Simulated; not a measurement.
# Calculations on GeSiH$_{6}$F$_{2}$

### Relaxation

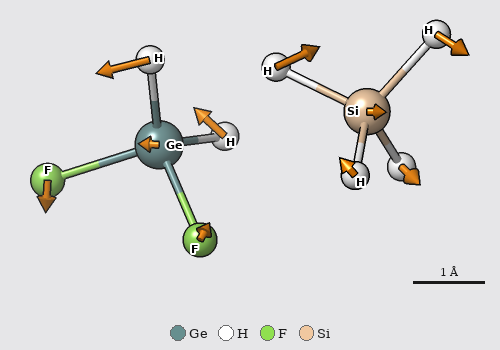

This is a relaxation of GeSiH₆F₂. The starting structure is drawn; orange arrows show the displacements, at their true length. The two geometries are superimposed by the best rigid fit.

The picture is a ball-and-stick view, seen at a tilt.

The run was meant to prepare an end point of a later path (reaction) calculation, from a guessed geometry; whether the relaxed structure still is that end point isn't judged here.

Method: RKS PBE/def2-SVP. (no spin polarisation; force threshold 0.03 eV/Å; at most 50 steps)

Atoms of which element are displaced furthest, and by how much?

Hydrogen: up to 0.81 Å, against 0.49 Å for fluorine.

What happened in the run?

An H atom moves most after the best rigid fit: 0.81 Å. Largest moves by element: H 0.81 Å, F 0.49 Å, Ge 0.32 Å, Si 0.30 Å. Some distances before and after: Ge–Si 3.515 → 4.096 Å, H–Si 1.479 → 1.507 Å, H–Si 1.506 → 1.500 Å. Among the angles between lasting bonds that change: H–Ge–F 110.1° → 107.8°. Over 13 accepted moves (14 points after the start) the energy falls by 19.2 kJ/mol. Largest force component: 0.77 eV/Å at the start, 0.012 eV/Å at the end. The line search rejected the trial step at point 13 of the run, counted from 0. The forces were under the threshold at step 7 (counted from 0), but the run went on from there.

### Relaxation

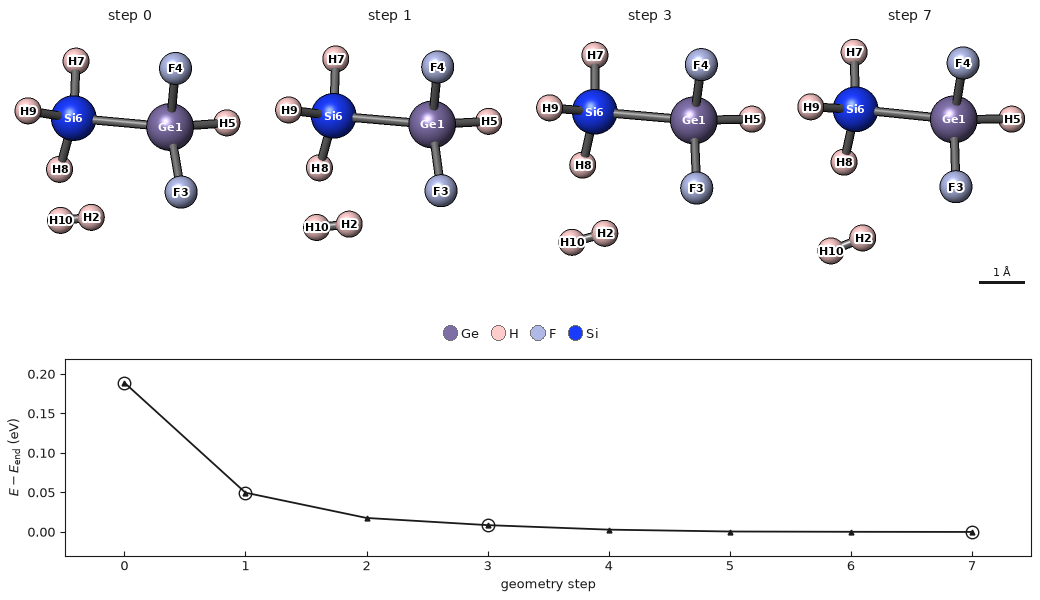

Frames of a relaxation of GeSiH$_{6}$F$_{2}$, marked on the history of the run. The picture is a ball-and-stick view, seen at a tilt.

The run was meant to prepare an end point of a later path (reaction) calculation, from a guessed geometry; whether the relaxed structure still is that end point isn't judged here.

Method: RKS PBE/def2-SVP.

Input
```yaml
crystal:
  periodic: [false, false, false]
  atoms:
    - { symbol: Ge, position_ang: [-0.543313, -0.228872, -0.47663] }
    - { symbol: H, position_ang: [-0.073729, 0.402233, 2.166379] }
    - { symbol: F, position_ang: [0.975274, 0.033021, 0.384449] }
    - { symbol: F, position_ang: [-0.639852, 1.154008, -1.561598] }
    - { symbol: H, position_ang: [-0.280082, -1.47258, -1.368435] }
    - { symbol: Si, position_ang: [-2.444225, -0.066762, 0.868137] }
    - { symbol: H, position_ang: [-3.584765, -0.36311, -0.068926] }
    - { symbol: H, position_ang: [-2.432975, -1.100709, 1.955294] }
    - { symbol: H, position_ang: [-2.608423, 1.32417, 1.399547] }
    - { symbol: H, position_ang: [-0.56981, 0.463802, 2.688183] }
basis:
  gaussian: { orbitals: def2-SVP }
hamiltonian:
  xc: pbe
relax:
  f_tol: 0.03
  max_steps: 50
```

Launched with:
```bash
dft run input.yaml --threads 4 --pin off --max-ram 5120MiB --backend cpu --events-out ev --progress --plain --runs-dir out
```

Describe the path.

Answer. The atom that moves furthest after the best rigid fit is H10 (0.80 Å). Largest moves by element: H 0.80 Å, Si 0.23 Å, F 0.21 Å, Ge 0.20 Å. Some distances before and after: Ge1–Si6 2.334 → 2.399 Å, H2–H10 0.723 → 0.769 Å. Among the angles between lasting bonds that change: F3–Ge1–Si6 114.2° → 108.3°, Ge1–Si6–H7 104.2° → 108.1°, F4–Ge1–Si6 104.8° → 108.4°. The energy falls by 0.189 eV in 7 geometry steps. The largest force component goes from 1.5 to 0.015 eV/Å. Cost: 9.3 s on 4 threads of Arm Neoverse V1 (shared host), peak memory 0.16 GiB. From step 0 to 1: H10 moves most (0.20 Å), energy −0.139 eV. From step 1 to 3: H10 moves most (0.39 Å), energy −0.041 eV. From step 3 to 7: H10 moves most (0.22 Å), energy −0.009 eV.

```csv
step,"E − E(0), eV","largest force component, eV/Å"
0,0.0000,1.4741
1,-0.1393,0.1966
2,-0.1713,0.0881
3,-0.1804,0.1193
4,-0.1861,0.2593
5,-0.1885,0.0230
6,-0.1889,0.0239
7,-0.1890,0.0151
```

### Path

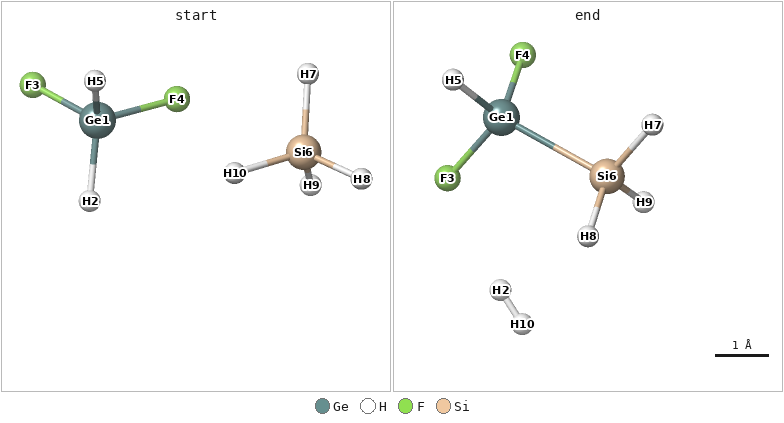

The two relaxed end points of a path for GeSiH₆F₂, made up at the start of GeH2F2 and SiH₄. A ball-and-stick model, seen at a tilt.

These are results of an electronic-structure code, RKS PBE/def2-SVP, not measurements.

Set-up: 5 movable images; climbing image; force threshold 0.05 eV/Å; iteration limit 60.

Start:
```xyz
10

Ge    0.6958   -0.0975   -0.0973
H     1.1597    0.4791    1.2564
F     1.8923    0.3287   -1.2982
F    -0.7505    0.7725   -0.5840
H     0.4076   -1.6068   -0.2341
Si   -3.1222    0.0621    1.3781
H    -3.4955   -0.4064    0.0029
H    -4.2051   -0.3252    2.3479
H    -2.9386    1.5504    1.4035
H    -1.8456   -0.6117    1.8112
```

End:
```xyz
10

Ge   -0.5997   -0.3661   -0.6154
H     0.1643    0.5728    2.6341
F     0.7858   -0.0920    0.4436
F    -0.4859    0.9195   -1.8088
H    -0.3026   -1.6908   -1.3695
Si   -2.6029   -0.0350    0.6629
H    -3.7789   -0.2826   -0.2388
H    -2.6135   -1.0129    1.8021
H    -2.6141    1.3773    1.1662
H    -0.1544    0.7551    3.3100
```

### What barrier does the band find between them, and by what path?

The energy climbs by 2.70 eV to image 3 and then falls by 2.65 eV, so the end point sits at +0.05 eV. Breaking: Ge1–H2 (1.54 → 1.78 at the top → 3.47 Å), Si6–H10 (1.51 → 1.92 at the top → 3.69 Å). Forming: Ge1–Si6 (4.10 → 2.68 at the top → 2.40 Å), H2–H10 (3.24 → 1.21 at the top → 0.77 Å). The band is converged. At the top, the vibrational analysis gives one imaginary mode (1390i cm⁻¹), as a transition state must have.

Energies of the converged images:

```
image  path (Å)  E (eV)
    0      0.00   0.000
    1      1.14   0.047
    2      2.29   0.644
    3      3.43   2.700
    4      5.02   0.200
    5      6.61   0.063
    6      8.20   0.046
```

The geometry at the top of the path:

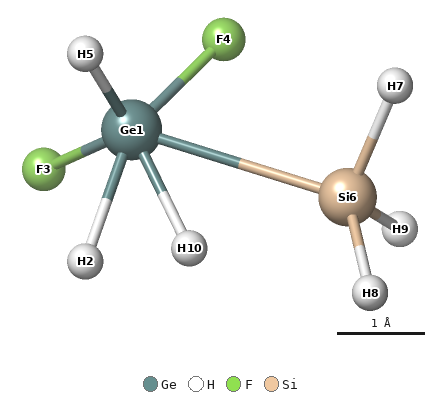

Limits of the set-up: the start holds two separate molecules, 3.0 Å apart at their closest, whose relative position is a soft coordinate and is computed without a dispersion correction.

Cost: 78 s on 4 threads of Arm Neoverse V1 (shared host), peak memory 0.16 GiB.
